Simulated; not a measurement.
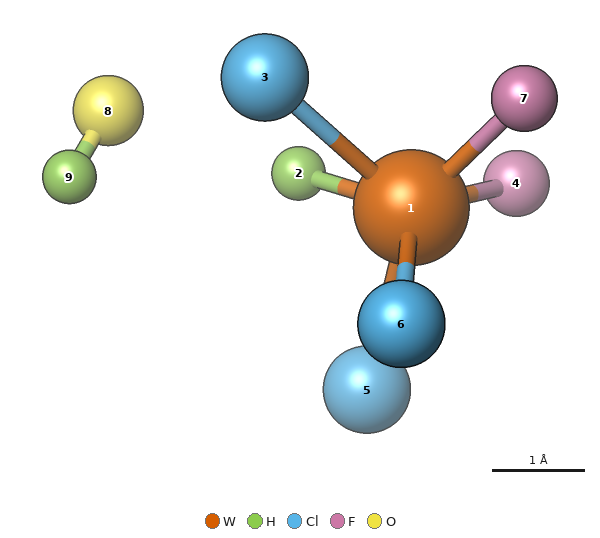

*The starting structure (ball-and-stick view, seen at an oblique angle; atoms are numbered from 1 in the order of the input). Sticks mark near contacts.*

Bond lengths as drawn: Cl–W 2.32 to 2.34 Å, F–W 1.87 to 1.89 Å, H–O 0.99 Å and H–W 1.71 Å.

## WH$_{2}$Cl$_{3}$OF$_{2}$: geometry relaxation

WH$_{2}$Cl$_{3}$OF$_{2}$, multiplicity 2, computed with UKS PBE/def2-SVP.

It belongs to a series of runs on one base structure; here: end point A relaxed. Figures and captions count atoms from 1; the log counts them from 0 in places.

### Input file
```yaml
crystal:
  periodic: [false, false, false]
  atoms:
    - { symbol: W, position_ang: [-0.209227, -0.038932, -0.124408] }
    - { symbol: H, position_ang: [-0.287668, 0.659433, 1.433934] }
    - { symbol: Cl, position_ang: [1.622991, -0.685654, 1.187892] }
    - { symbol: F, position_ang: [-0.741336, 1.657294, -0.71233] }
    - { symbol: Cl, position_ang: [-2.42316, -0.227745, 0.527257] }
    - { symbol: Cl, position_ang: [-0.438341, -2.25563, -0.753928] }
    - { symbol: F, position_ang: [1.09759, 0.274108, -1.450022] }
    - { symbol: O, position_ang: [0.615886, 0.089239, 3.367616] }
    - { symbol: H, position_ang: [0.248865, -0.813212, 3.541089] }
magnetization:
  spin_polarized: true
  initial_magnetization: 1
basis:
  gaussian: { orbitals: def2-SVP }
hamiltonian:
  xc: pbe
relax:
  f_tol: 0.03
  max_steps: 50
```

Run as:
```bash
dft run input.yaml --threads 4 --pin off --max-ram 5120MiB --backend cpu --events-out ev --progress --plain --runs-dir out
```

### What the program printed
```
The last accepted step is kept in [file] (removed where the run ends without a failure and the disk answers)
Engine: dft, x86_64-unknown-linux-gnu
Functional definition: PBE
  parameter kappa = 0.804
  parameter beta = 0.06672455060314922
  exchange = pbe_x(kappa = kappa, mu = beta*pi^2/3)
  correlation = pbe_c(beta = beta)
1447 factors; their error is unknown
mean field evaluation 1: about -46852.2702 eV, gradient 6.2e1 eV
mean field evaluation 2: about -46443.9968 eV, gradient 2.2e2 eV
mean field evaluation 4: about -46745.2124 eV, gradient 1.3e2 eV
mean field evaluation 8: about -46865.6954 eV, gradient 3.3e1 eV
mean field evaluation 16: about -46870.8682 eV, gradient 1.7e-5 eV
mean field evaluation 32: about -46865.4308 eV, gradient 1.1e1 eV
mean field -46870.86823622 eV, -1722.4726374654 hartree, gradient 1.7e-5 eV, S^2 0.752994; 6 other end points of the search recorded, 0 dependent functions left out
the calculation of the forces begins
reference -46870.86830455 eV, -1722.4726399766 hartree; 47, 46 occupied and 91, 92 virtual orbitals, 1447 factors
relax step   1: F+E_penalty+E_count = -46870.86823622 eV  Δ(F+E_penalty+E_count) = +0.000e0 eV  max|allowed force component| = 2.487e-1 eV/Å  Δτ_max = 0.0000 Å  (201 SCF iters, accepted)
these checks for a lower state are left out or cut short: starts, cluster_reference, orbital_swaps, neighbouring_geometries, increment
1447 factors; their error is unknown
mean field evaluation 64: about -46870.8715 eV, gradient 2.2e-5 eV
mean field -46870.87152856 eV, -1722.4727584567 hartree, gradient 2.2e-5 eV, S^2 0.753027; 0 other end points of the search recorded, 0 dependent functions left out
[... from here on the field's lines of each further geometry are left out, up to the last ...]
relax step   2: F+E_penalty+E_count = -46870.87152856 eV  Δ(F+E_penalty+E_count) = -3.292e-3 eV  max|allowed force component| = 2.694e-1 eV/Å  Δτ_max = 0.0860 Å  (47 SCF iters, accepted)
relax step   3: F+E_penalty+E_count = -46870.88166934 eV  Δ(F+E_penalty+E_count) = -1.014e-2 eV  max|allowed force component| = 8.163e-2 eV/Å  Δτ_max = 0.0312 Å  (44 SCF iters, accepted)
relax step   4: F+E_penalty+E_count = -46870.88482878 eV  Δ(F+E_penalty+E_count) = -3.159e-3 eV  max|allowed force component| = 4.355e-2 eV/Å  Δτ_max = 0.0419 Å  (43 SCF iters, accepted)
relax step   5: F+E_penalty+E_count = -46870.88876397 eV  Δ(F+E_penalty+E_count) = -3.935e-3 eV  max|allowed force component| = 6.180e-2 eV/Å  Δτ_max = 0.0766 Å  (48 SCF iters, accepted)
relax step   6: F+E_penalty+E_count = -46870.87710737 eV  Δ(F+E_penalty+E_count) = +1.166e-2 eV  max|allowed force component| = 4.607e-1 eV/Å  Δτ_max = 0.1306 Å  (51 SCF iters, rejected (line search))
relax step   7: F+E_penalty+E_count = -46870.89330927 eV  Δ(F+E_penalty+E_count) = -4.545e-3 eV  max|allowed force component| = 4.409e-2 eV/Å  Δτ_max = 0.0638 Å  (43 SCF iters, accepted)
relax step   8: F+E_penalty+E_count = -46870.89701686 eV  Δ(F+E_penalty+E_count) = -3.708e-3 eV  max|allowed force component| = 4.730e-2 eV/Å  Δτ_max = 0.0553 Å  (44 SCF iters, accepted)
relax step   9: F+E_penalty+E_count = -46870.90026829 eV  Δ(F+E_penalty+E_count) = -3.251e-3 eV  max|allowed force component| = 2.387e-1 eV/Å  Δτ_max = 0.1445 Å  (49 SCF iters, accepted)
relax step  10: F+E_penalty+E_count = -46870.90294857 eV  Δ(F+E_penalty+E_count) = -2.680e-3 eV  max|allowed force component| = 1.870e-1 eV/Å  Δτ_max = 0.0589 Å  (46 SCF iters, accepted)
relax step  11: F+E_penalty+E_count = -46870.90511054 eV  Δ(F+E_penalty+E_count) = -2.162e-3 eV  max|allowed force component| = 7.232e-2 eV/Å  Δτ_max = 0.0214 Å  (43 SCF iters, accepted)
relax step  12: F+E_penalty+E_count = -46870.90691069 eV  Δ(F+E_penalty+E_count) = -1.800e-3 eV  max|allowed force component| = 6.851e-2 eV/Å  Δτ_max = 0.0571 Å  (44 SCF iters, accepted)
relax step  13: F+E_penalty+E_count = -46870.90826698 eV  Δ(F+E_penalty+E_count) = -1.356e-3 eV  max|allowed force component| = 8.369e-2 eV/Å  Δτ_max = 0.0886 Å  (46 SCF iters, accepted)
relax step  14: F+E_penalty+E_count = -46870.90873850 eV  Δ(F+E_penalty+E_count) = -4.715e-4 eV  max|allowed force component| = 5.148e-2 eV/Å  Δτ_max = 0.0134 Å  (43 SCF iters, accepted)
the calculation of the forces begins
reference -46870.90911922 eV, -1722.4741398882 hartree; 47, 46 occupied and 91, 92 virtual orbitals, 1447 factors
relax step  15: F+E_penalty+E_count = -46870.90905051 eV  Δ(F+E_penalty+E_count) = -3.120e-4 eV  max|allowed force component| = 2.749e-2 eV/Å  Δτ_max = 0.0272 Å  (45 SCF iters, accepted)
1447 factors; their error is unknown
mean field evaluation 192: about -46870.9090 eV, gradient 8.0e-2 eV
mean field evaluation 224: about -46869.0911 eV, gradient 5.3e0 eV
```

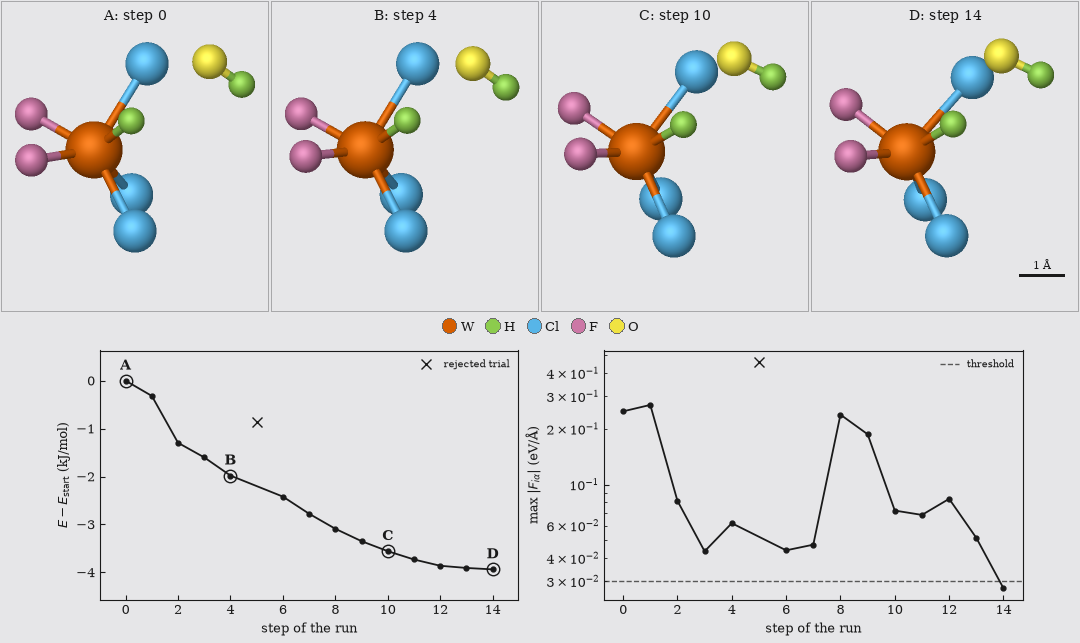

*Frames of the relaxation (ball-and-stick view, seen at a tilt) above the curves, on which the letters mark them (the first geometry is step 0 here and step 1 in the log).*

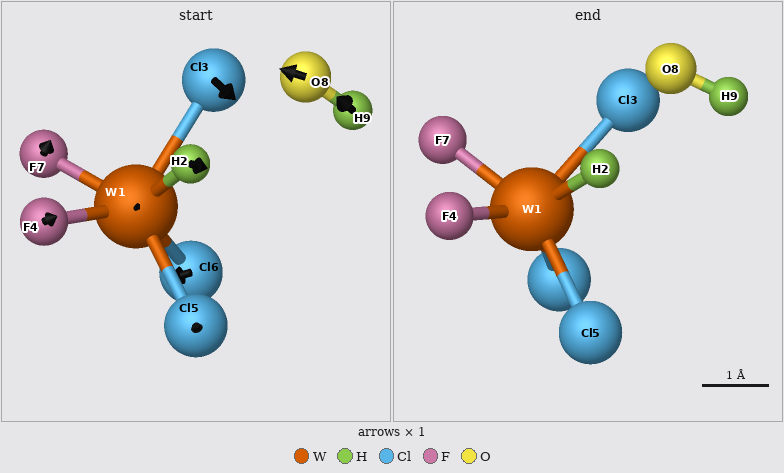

*Before (left) and after (right) the relaxation, at one scale (ball-and-stick view, seen at a tilt). The black arrows give the displacements, at true length.*

The atom that moves furthest after the best rigid fit is Cl3 (0.52 Å). Largest moves by element: Cl 0.52 Å, H 0.48 Å, O 0.43 Å, F 0.30 Å, W 0.08 Å. Among the contacts that change: W1–Cl3 2.345 → 2.361 Å, W1–H2 1.709 → 1.700 Å. Among the angles that change: H2–W1–F7 127.2° → 121.1°, Cl3–W1–Cl5 124.6° → 118.6°, Cl5–W1–F7 150.8° → 155.7°. Over 14 geometry steps the energy falls by 3.94 kJ/mol. Largest force component: 0.25 eV/Å at the start, 0.027 eV/Å at the end. The line search rejected the trial step at point 5 (counted from 0) and went back. (Atoms are counted from 1 in the order of the input.)

```
mean field -46870.90905051 eV, -1722.4741373629 hartree, gradient 2.1e-5 eV, S^2 0.753444; 7 other end points of the search recorded, 0 dependent functions left out
the calculation of the forces begins
reference -46870.90911922 eV, -1722.4741398882 hartree; 47, 46 occupied and 91, 92 virtual orbitals, 1447 factors
Total energy: -46870.90911922 eV, -1722.4741398882 hartree
Atom 0 at    -0.245310    -0.114146    -0.106402 Å, force    -0.002042     0.005633    -0.027494 eV/Å
Atom 1 at    -0.313061     0.348036     1.528222 Å, force    -0.001506     0.000921     0.020365 eV/Å
Atom 2 at     1.404306    -1.138009     1.237581 Å, force     0.005925    -0.001137     0.010559 eV/Å
Atom 3 at    -0.758329     1.651025    -0.456126 Å, force     0.000453    -0.003033    -0.002224 eV/Å
Atom 4 at    -2.472826    -0.390003     0.466715 Å, force     0.011025    -0.002272    -0.003444 eV/Å
Atom 5 at    -0.424460    -2.182601    -1.141619 Å, force    -0.002150     0.009992     0.004416 eV/Å
Atom 6 at     1.193056     0.405661    -1.206952 Å, force    -0.011333    -0.006040     0.009939 eV/Å
Atom 7 at     0.769437     0.409315     3.102967 Å, force    -0.006714    -0.016459    -0.007050 eV/Å
Atom 8 at     0.332786    -0.330378     3.592714 Å, force     0.006342     0.012393    -0.005066 eV/Å
Dipole moment:    -0.174171    -0.304516     0.242705 e Å
```

### Trajectory as extended XYZ (Å, eV, eV/Å), 11 of the 15 frames kept, from step=1 to step=15
```
9
Properties=species:S:1:pos:R:3:forces:R:3 step=1 energy=-46870.86824
W    -0.2092   -0.0389   -0.1244    0.0813   0.1969   0.2487
H    -0.2877    0.6594    1.4339    0.0203  -0.1878  -0.2120
Cl    1.6230   -0.6857    1.1879   -0.0726  -0.0217  -0.0267
F    -0.7413    1.6573   -0.7123   -0.0078  -0.0567   0.0494
Cl   -2.4232   -0.2277    0.5273   -0.0632   0.0579   0.0311
Cl   -0.4383   -2.2556   -0.7539    0.0902   0.0107   0.0027
F     1.0976    0.2741   -1.4500   -0.0217  -0.0362  -0.0323
O     0.6159    0.0892    3.3676   -0.0391  -0.0158  -0.0541
H     0.2489   -0.8132    3.5411    0.0127   0.0528  -0.0068
9
Properties=species:S:1:pos:R:3:forces:R:3 step=2 energy=-46870.87153
W    -0.2052   -0.0366   -0.1097   -0.2344  -0.1531  -0.2694
H    -0.2782    0.5938    1.4445    0.0697   0.0871   0.1927
Cl    1.6210   -0.7192    1.1804    0.1194   0.0445   0.0809
F    -0.7416    1.6647   -0.6733    0.0793   0.0466   0.0185
Cl   -2.4236   -0.1871    0.5567    0.0679  -0.1389  -0.0527
Cl   -0.3836   -2.2545   -0.7463   -0.1536   0.0156   0.0127
F     1.0818    0.2702   -1.4560    0.0573   0.0675   0.0173
O     0.5698    0.1190    3.3014   -0.0214  -0.0792   0.0207
H     0.2452   -0.7914    3.5193    0.0156   0.1099  -0.0205
9
Properties=species:S:1:pos:R:3:forces:R:3 step=4 energy=-46870.88483
W    -0.2080   -0.0492   -0.1126   -0.0212   0.0242  -0.0158
H    -0.2631    0.5687    1.4612    0.0012  -0.0190   0.0435
Cl    1.6336   -0.7190    1.1761    0.0313  -0.0270   0.0067
F    -0.7239    1.6732   -0.6314   -0.0057  -0.0154   0.0174
Cl   -2.4231   -0.2275    0.5458   -0.0094   0.0087  -0.0114
Cl   -0.4192   -2.2621   -0.7544    0.0099   0.0023  -0.0211
F     1.0893    0.2857   -1.4438    0.0009  -0.0112  -0.0117
O     0.5912    0.1392    3.2865   -0.0147   0.0037  -0.0071
H     0.2087   -0.7501    3.4897    0.0078   0.0337  -0.0006
9
Properties=species:S:1:pos:R:3:forces:R:3 step=5 energy=-46870.88876
W    -0.2078   -0.0615   -0.1081   -0.0139   0.0588   0.0134
H    -0.2528    0.5062    1.4911    0.0083  -0.0164   0.0159
Cl    1.6478   -0.7430    1.1669    0.0004  -0.0310  -0.0083
F    -0.7088    1.6833   -0.5682   -0.0013  -0.0618   0.0085
Cl   -2.4235   -0.2426    0.5457   -0.0252   0.0258  -0.0122
Cl   -0.4243   -2.2679   -0.7674    0.0331   0.0067  -0.0360
F     1.0892    0.2972   -1.4350   -0.0109  -0.0152  -0.0001
O     0.5916    0.1784    3.2372   -0.0066   0.0228   0.0107
H     0.1743   -0.6912    3.4550    0.0162   0.0104   0.0081
9
Properties=species:S:1:pos:R:3:forces:R:3 step=7 energy=-46870.89331
W    -0.2165   -0.0679   -0.1095    0.0241  -0.0441   0.0185
H    -0.2627    0.4654    1.5043   -0.0057  -0.0076   0.0007
Cl    1.6305   -0.7828    1.1671   -0.0094  -0.0039   0.0173
F    -0.7037    1.6827   -0.5460   -0.0122   0.0339  -0.0086
Cl   -2.4379   -0.2472    0.5206   -0.0170  -0.0019  -0.0094
Cl   -0.4244   -2.2602   -0.8162    0.0013   0.0038  -0.0195
F     1.0953    0.3014   -1.4195   -0.0059   0.0057   0.0076
O     0.5864    0.2244    3.2307    0.0359   0.0103  -0.0217
H     0.2186   -0.6569    3.4855   -0.0111   0.0038   0.0153
9
Properties=species:S:1:pos:R:3:forces:R:3 step=8 energy=-46870.89702
W    -0.2252   -0.0777   -0.1049    0.0319  -0.0244  -0.0473
H    -0.2762    0.4239    1.5196   -0.0015   0.0077   0.0235
Cl    1.6111   -0.8256    1.1741   -0.0191  -0.0051   0.0256
F    -0.7042    1.6815   -0.5183   -0.0066   0.0138   0.0081
Cl   -2.4551   -0.2605    0.4947    0.0040  -0.0083  -0.0015
Cl   -0.4263   -2.2557   -0.8552   -0.0039   0.0051  -0.0185
F     1.1083    0.3162   -1.3855   -0.0181   0.0000  -0.0007
O     0.6196    0.2606    3.2053    0.0262   0.0314  -0.0219
H     0.2336   -0.6037    3.4873   -0.0130  -0.0203   0.0326
9
Properties=species:S:1:pos:R:3:forces:R:3 step=9 energy=-46870.90027
W    -0.2380   -0.0995   -0.1108    0.0890  -0.0356   0.0699
H    -0.3004    0.3350    1.5411   -0.0432   0.0474  -0.0801
Cl    1.5543   -0.9261    1.1972   -0.0395  -0.0137  -0.0721
F    -0.7003    1.6792   -0.4569   -0.0135  -0.0159   0.0204
Cl   -2.4785   -0.3031    0.4404    0.0146   0.0189   0.0099
Cl   -0.4426   -2.2377   -0.9755    0.0472   0.0502   0.0099
F     1.1315    0.3468   -1.3379   -0.0518  -0.0385   0.0677
O     0.6710    0.3500    3.1697   -0.1049  -0.2387   0.0545
H     0.2886   -0.4857    3.5497    0.1021   0.2258  -0.0801
9
Properties=species:S:1:pos:R:3:forces:R:3 step=11 energy=-46870.90511
W    -0.2406   -0.1062   -0.1053    0.0723   0.0031  -0.0498
H    -0.3278    0.3465    1.5344    0.0300  -0.0272  -0.0042
Cl    1.5148   -0.9930    1.2031   -0.0603   0.0194   0.0090
F    -0.7091    1.6726   -0.4406   -0.0171   0.0056  -0.0047
Cl   -2.4824   -0.3282    0.4293   -0.0066   0.0179   0.0167
Cl   -0.4373   -2.2229   -1.0221    0.0236  -0.0048  -0.0125
F     1.1497    0.3605   -1.2978   -0.0513  -0.0163   0.0363
O     0.6965    0.3682    3.1431    0.0232   0.0174  -0.0066
H     0.3218   -0.4385    3.5729   -0.0139  -0.0152   0.0159
9
Properties=species:S:1:pos:R:3:forces:R:3 step=12 energy=-46870.90691
W    -0.2380   -0.1055   -0.1110    0.0266   0.0180   0.0257
H    -0.3168    0.3662    1.5225    0.0173  -0.0216  -0.0021
Cl    1.4762   -1.0331    1.2157   -0.0071  -0.0192   0.0164
F    -0.7375    1.6598   -0.4717    0.0096   0.0251  -0.0187
Cl   -2.4675   -0.3491    0.4632   -0.0439  -0.0028   0.0128
Cl   -0.4376   -2.2064   -1.0628    0.0202  -0.0225  -0.0144
F     1.1702    0.3748   -1.2707   -0.0212   0.0126  -0.0129
O     0.7190    0.3683    3.1438    0.0354   0.0685  -0.0391
H     0.3176   -0.4160    3.5882   -0.0369  -0.0582   0.0324
9
Properties=species:S:1:pos:R:3:forces:R:3 step=14 energy=-46870.90874
W    -0.2437   -0.1119   -0.1090    0.0125   0.0059  -0.0098
H    -0.3125    0.3516    1.5259   -0.0044   0.0046   0.0082
Cl    1.4184   -1.1151    1.2339    0.0062  -0.0084  -0.0017
F    -0.7536    1.6531   -0.4627   -0.0036  -0.0040   0.0003
Cl   -2.4712   -0.3834    0.4683    0.0119   0.0039  -0.0049
Cl   -0.4280   -2.1870   -1.1285    0.0043   0.0101   0.0057
F     1.1879    0.3991   -1.2243   -0.0230  -0.0106   0.0206
O     0.7604    0.4009    3.1161   -0.0313  -0.0515   0.0133
H     0.3278   -0.3482    3.5974    0.0274   0.0499  -0.0316
9
Properties=species:S:1:pos:R:3:forces:R:3 step=15 energy=-46870.90905
W    -0.2453   -0.1141   -0.1064   -0.0020   0.0056  -0.0275
H    -0.3131    0.3480    1.5282   -0.0015   0.0009   0.0204
Cl    1.4043   -1.1380    1.2376    0.0059  -0.0011   0.0106
F    -0.7583    1.6510   -0.4561    0.0005  -0.0030  -0.0022
Cl   -2.4728   -0.3900    0.4667    0.0110  -0.0023  -0.0034
Cl   -0.4245   -2.1826   -1.1416   -0.0022   0.0100   0.0044
F     1.1931    0.4057   -1.2070   -0.0113  -0.0060   0.0099
O     0.7694    0.4093    3.1030   -0.0067  -0.0165  -0.0070
H     0.3328   -0.3304    3.5927    0.0063   0.0124  -0.0051
```

### Key numbers

| quantity | value |
| --- | --- |
| outcome | converged |
| total energy | −46870.9091 eV |
| mean-field energy | −46870.9091 eV |
| ⟨S²⟩ | 0.753 |
| largest force (length of the vector) at the end | 0.028 eV/Å |
| hardware | 4 threads of Intel Xeon (Granite Rapids), 16 GiB of memory available, shared host |
| wall time | 39 s (CPU time 2.4 min) |
| peak memory | 0.32 GiB |
